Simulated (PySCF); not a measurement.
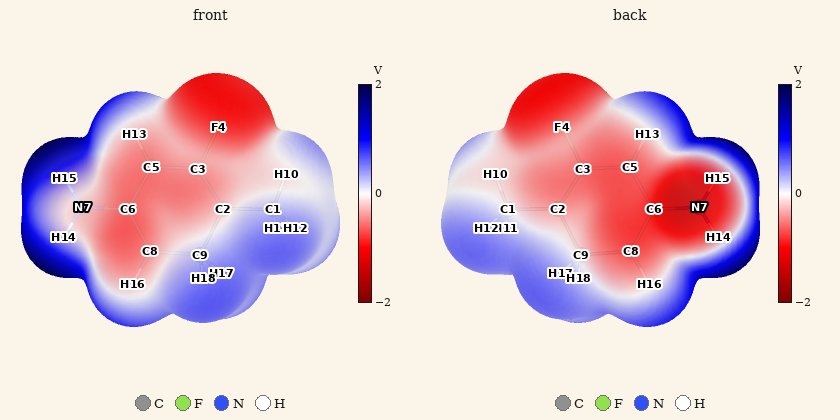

*C$_{7}$H$_{9}$FN (SMILES CC1=C(F)C=C(N)[CH]C1) (doublet). The electrostatic potential painted on the density surface at 0.002 e/bohr³, seen from the front and from behind; red is negative and blue positive.*

Geometry: GFN2-xTB.

Level of theory: UKS B3LYP, pcH-1 on C F H N, non-relativistic, mean-field spin-orbit, GIAO in PySCF 2.14.0, density-fitted response routines.

```xyz
18

C     2.6597   -0.3004   -0.1462
C     1.1879   -0.0753   -0.0524
C     0.6349    1.0302    0.5166
F     1.4532    1.9869    1.0321
C    -0.7365    1.2644    0.6227
C    -1.6418    0.3059    0.1183
N    -2.9979    0.5837    0.1632
C    -1.1671   -0.8377   -0.4586
C     0.2848   -1.1213   -0.6188
H     3.2064    0.5485    0.2545
H     2.9461   -1.1938    0.4115
H     2.9579   -0.4530   -1.1845
H    -1.0880    2.1705    1.0857
H    -3.6096   -0.2100    0.0602
H    -3.2859    1.2352    0.8754
H    -1.8538   -1.5776   -0.8414
H     0.5167   -1.2553   -1.6887
H     0.5242   -2.0947   -0.1612
```

**Where is the surface potential most negative and most positive?**

The most negative region (about −1.3 V) lies over N7, the most positive (about +1.9 V) over H14 and H15. N7 is a likely acceptor of a hydrogen bond.

The PySCF run behind this (18 atoms in its input) took 1.9 min (wall time) on one thread of Arm Neoverse V1, with a peak memory of 1.1 GiB. The host was shared with other jobs.
